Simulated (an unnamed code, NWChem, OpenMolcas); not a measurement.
## How methods differ on CH6AlNO (SMILES [CH3][Al]([NH2])[OH])

The species is CH6AlNO (10 atoms), meant as a singlet with charge 0. As SMILES, `[CH3][Al]([NH2])[OH]`. Geometry: relaxed at PBE0-D4/def2-TZVP. This is one conformer, not always the lowest.

Quantity: the vertical ionisation energy (to the doublet cation), in eV. The values are calculated.

```csv
level,kind,program,value (eV),CPU time (all runs)
HF/6-31G* (spherical functions),Hartree–Fock,NWChem,8.27,-
BLYP/6-31G* (spherical functions),GGA,OpenMolcas,8.99,-
r2SCAN/6-31G* (spherical functions),meta-GGA,OpenMolcas,9.25,-
wB97M-V/6-31G* (spherical functions),range-separated hybrid,unnamed code,9.58,71 s
wB97X/6-31G* (spherical functions),range-separated hybrid,unnamed code,9.60,32 s
PBE-QIDH/6-31G* (spherical functions),double hybrid,unnamed code,9.50,11 s
RPA@PBE0/6-31G* (spherical functions),RPA,unnamed code,9.23,24 s
MP2/6-31G* (spherical functions),perturbation theory,unnamed code,9.38,5 s
BCCD(T)/6-31G* (spherical functions),coupled cluster or CI,unnamed code,9.23,29 s
CCSD/6-31G* (spherical functions),coupled cluster or CI,unnamed code,9.22,21 s
```

The values span 8.27 to 9.60 eV. CPU times are rough (shared hosts, several kinds of processor).

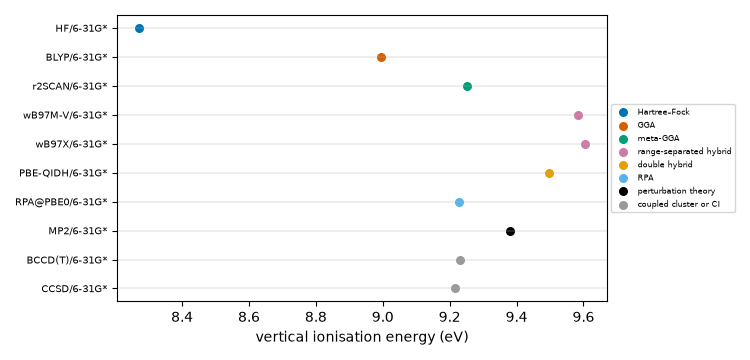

The values of the table, level by level.

Hardware for the timed runs behind this: one thread of AMD EPYC 9R45 (Zen 5). The machines were shared, and the unnamed code was a development build.
